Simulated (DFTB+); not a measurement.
# Run report: CH₄B₂O, energy and gradient calculation

The run: energy and gradient calculation of CH₄B₂O, SMILES BB1CO1. Method and program: GFN1-xTB, R-SCC, dispersion built in, COSMO solvent water (DFTB+ 25.1).

The geometry comes from this level: GFN2-xTB.

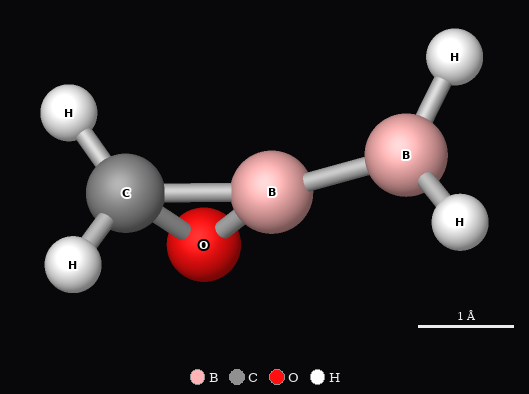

The structure (ball-and-stick view, seen at a tilt).

### Input file (dftb_in.hsd)
```
Geometry = xyzFormat {
  <<< "mol.xyz"
}
Hamiltonian = xTB {
  Method = "GFN1-xTB"
  Solvation = Cosmo {
    Solvent = fromName {
      "water"
    }
    RadiiScaling = {
      B = 1.1
      C = 1.1
      O = 1.1
      H = 1.1
    }
    AngularGrid = 50
    FreeEnergyShift [kcal/mol] = 0.0
    Solver = DomainDecomposition {
      MaxMoment = 10
      Accuracy = 1e-08
    }
  }
}
Analysis = {
  PrintForces = Yes
}
Options = {
  WriteResultsTag = Yes
}
InputVersion = 25.1
```

### File mol.xyz
```
8

B     -0.999770     1.248570    -0.325600
B     -0.204800    -0.132770    -0.177230
C      0.971290    -0.947620     0.389410
O     -0.080880    -1.427600    -0.453380
H     -0.755410     2.021690    -1.170440
H     -1.829360     1.572040     0.434770
H      0.953220    -1.371220     1.386850
H      1.945720    -0.963080    -0.084370
```

Run as:
```bash
dftb+ > run.log
```

### Log
```
|  DFTB+ development version (commit: a23bfb2)

Reading input file 'dftb_in.hsd'
Parser version: 14

--------------------------------------------------------------------------------

Processed input in HSD format written to 'dftb_pin.hsd'

Starting initialization...
--------------------------------------------------------------------------------
OpenMP threads:              1
Chosen random seed:          1865714887
Current stacksize:           unlimited
Mode:                        Static calculation
Self consistent charges:     Yes
SCC-tolerance:                 0.100000E-04
Max. scc iterations:                    100
Shell resolved Hubbard:      Yes
Spin polarisation:           No
Nr. of up electrons:            10.000000
Nr. of down electrons:          10.000000
Periodic boundaries:         No
Electronic solver:           Relatively robust
Mixer:                       Broyden mixer
Mixing parameter:                  0.200000
Nr. of chrg. vec. in memory:            100
Max. SCC-cycles:                        100
tblite library version:      0.3.0
-> parametrization:          GFN1-xTB
-> repulsion:                Yes
-> dispersion:               Yes
-> halogen bonding:          Yes
-> electrostatics:           Yes
   -> isotropic:             Yes
   -> anisotropic:           No
   -> third-order:           Yes
Electronic temperature:              0.950045E-03 H      0.258520E-01 eV
Initial charges:             Set automatically (system chrg:   0.000E+00)
Included shells:             B:  s, p
                             C:  s, p
                             O:  s, p
                             H:  s, s2
Solvation:                   conductor like screening model
Dielectric constant:           7.850000E+01
Free energy shift:             0.000000E+00 H      0.000000E+00 eV
Grid points:                   4.000000E+02 total            50 per atom
Solver:                      domain decomposition
SASA model:                  No
Solvated fields rescaled:    Yes
Extra options:
                             Mulliken analysis
                             Force calculation
Force type                   original

--------------------------------------------------------------------------------

***  Geometry step: 0

 iSCC Total electronic   Diff electronic      SCC error
    1   -0.11806159E+02    0.00000000E+00    0.12148060E+01
    2   -0.11848241E+02   -0.11806159E+02    0.86070275E+00
    3   -0.11849126E+02   -0.42081887E-01    0.52098818E+00
    4   -0.11851178E+02   -0.88514813E-03    0.50787656E+00
    5   -0.11880662E+02   -0.20520458E-02    0.48051813E-01
    6   -0.11880914E+02   -0.29484186E-01    0.21194884E-01
    7   -0.11880961E+02   -0.25127658E-03    0.31835753E-02
    8   -0.11880961E+02   -0.47467994E-04    0.13025090E-02
    9   -0.11880962E+02   -0.21858728E-06    0.77165276E-03
   10   -0.11880962E+02   -0.26300946E-06    0.35707182E-03
   11   -0.11880962E+02   -0.70344559E-07    0.24249379E-03
   12   -0.11880962E+02   -0.74261521E-08    0.34596477E-04
   13   -0.11880962E+02   -0.71697954E-08    0.66611782E-06

Total Energy:                      -11.7488482971 H         -319.7024 eV
Extrapolated to 0K:                -11.7488482971 H         -319.7024 eV
Total Mermin free energy:          -11.7488482971 H         -319.7024 eV
Force related energy:              -11.7488482971 H         -319.7024 eV

Cavity information written to dftbp.cosmo

--------------------------------------------------------------------------------
--------------------------------------------------------------------------------
SCC                                    +       0.11 ( 93.5%)       0.11 ( 93.4%)
--------------------------------------------------------------------------------
Missing                                +       0.01 (  6.5%)       0.01 (  6.6%)
Total                                  =       0.12 (100.0%)       0.12 (100.0%)
--------------------------------------------------------------------------------
```

### File detailed.out
```
Fermi distribution function

Calculation with static geometry

********************************************************************************
 iSCC Total electronic   Diff electronic      SCC error
   13   -0.11880962E+02   -0.71697954E-08    0.66611782E-06
********************************************************************************

 Total charge:    -0.00000000

 Atomic gross charges (e)
 Atom           Charge
    1       0.16280870
    2       0.34143608
    3       0.09111214
    4      -0.51916530
    5      -0.06522890
    6      -0.06534801
    7       0.02726164
    8       0.02712364

Nr. of electrons (up):     20.00000000
Atom populations (up)
 Atom       Population
    1       2.83719130
    2       2.65856392
    3       3.90888786
    4       6.51916530
    5       1.06522890
    6       1.06534801
    7       0.97273836
    8       0.97287636

l-shell populations (up)
 Atom Sh.   l       Population
    1   1   0       1.04186198
    1   2   1       1.79532932
    2   1   0       0.96847063
    2   2   1       1.69009329
    3   1   0       0.99664554
    3   2   1       2.91224232
    4   1   0       1.73713803
    4   2   1       4.78202727
    5   1   0       1.06174595
    5   2   0       0.00348295
    6   1   0       1.06183678
    6   2   0       0.00351122
    7   1   0       0.95490045
    7   2   0       0.01783791
    8   1   0       0.95503161
    8   2   0       0.01784475

Orbital populations (up)
 Atom Sh.   l   m       Population  Label
    1   1   0   0       1.04186198  s
    1   2   1  -1       0.71964882  p_y
    1   2   1   0       0.59759252  p_z
    1   2   1   1       0.47808798  p_x
    2   1   0   0       0.96847063  s
    2   2   1  -1       0.63267403  p_y
    2   2   1   0       0.44123598  p_z
    2   2   1   1       0.61618328  p_x
    3   1   0   0       0.99664554  s
    3   2   1  -1       1.15133003  p_y
    3   2   1   0       0.92110267  p_z
    3   2   1   1       0.83980962  p_x
    4   1   0   0       1.73713803  s
    4   2   1  -1       1.59196301  p_y
    4   2   1   0       1.65403441  p_z
    4   2   1   1       1.53602985  p_x
    5   1   0   0       1.06174595  s
    5   2   0   0       0.00348295  s2
    6   1   0   0       1.06183678  s
    6   2   0   0       0.00351122  s2
    7   1   0   0       0.95490045  s
    7   2   0   0       0.01783791  s2
    8   1   0   0       0.95503161  s
    8   2   0   0       0.01784475  s2

Fermi level:                        -0.3601257476 H           -9.7995 eV
Band energy:                       -11.2645189790 H         -306.5232 eV
TS:                                  0.0000000000 H            0.0000 eV
Band free energy (E-TS):           -11.2645189790 H         -306.5232 eV
Extrapolated E(0K):                -11.2645189790 H         -306.5232 eV
Input / Output electrons (q):     20.0000000000     20.0000000000

Energy H0:                         -11.9173805206 H         -324.2884 eV
Energy SCC:                          0.0501501757 H            1.3647 eV
Solvation energy:                   -0.0137314113 H           -0.3737 eV
Total Electronic energy:           -11.8809617563 H         -323.2974 eV
Repulsive energy:                    0.1337668128 H            3.6400 eV
Halogen correction energy:           0.0000000000 H            0.0000 eV
Total energy:                      -11.7488482971 H         -319.7024 eV
Extrapolated to 0:                 -11.7488482971 H         -319.7024 eV
Total Mermin free energy:          -11.7488482971 H         -319.7024 eV
Force related energy:              -11.7488482971 H         -319.7024 eV

Non-constrained calculation

SCC converged

Total Forces
    1      0.002427141201     -0.010462699201     -0.001365504261
    2     -0.000294977470      0.034446932019      0.009203079518
    3      0.008480613902      0.010174526437      0.008913985521
    4     -0.010287538461     -0.036912397043     -0.017226259292
    5      0.003092259598      0.003697777144     -0.004764969178
    6     -0.003884694420      0.000887272179      0.005535500728
    7     -0.000686112976     -0.001237179294      0.001214709182
    8      0.001153308624     -0.000594232242     -0.001510542217

Maximal derivative component:        0.369124E-01 au

Dipole moment:    0.46871987    1.01861046    0.59855416 au
Dipole moment:    1.19136717    2.58904975    1.52137304 Debye
```

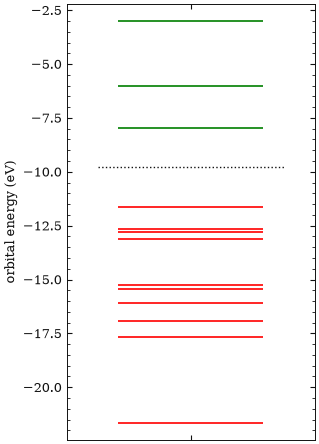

Orbital energies near the frontier; the dotted line parts filled from empty levels, and levels within 0.02 eV of each other stand side by side. Highest filled −11.63 eV, lowest empty −7.96 eV, 3.67 eV apart.

### Key numbers

- outcome: converged
- Mermin free energy: −11.748848 hartree
- solvation energy: −0.013731 hartree
- basis functions: 24
- largest force: 2.160 eV/Å
- HOMO: −11.63 eV
- LUMO: −7.96 eV
- dipole moment: 3.23 D
- hardware: 1 thread of Intel Xeon @ 2.90GHz (Ice Lake), 32 GiB of memory available, shared host
- peak memory: 0.072 GiB

### Notes

Settings noted for this run: angular_grid.

The DFTB+ run behind this (8 atoms in its input) needed 0.16 s of wall time on one thread of Intel Xeon Platinum 8375C (Ice Lake). The machine was shared with other jobs, which can slow a run.
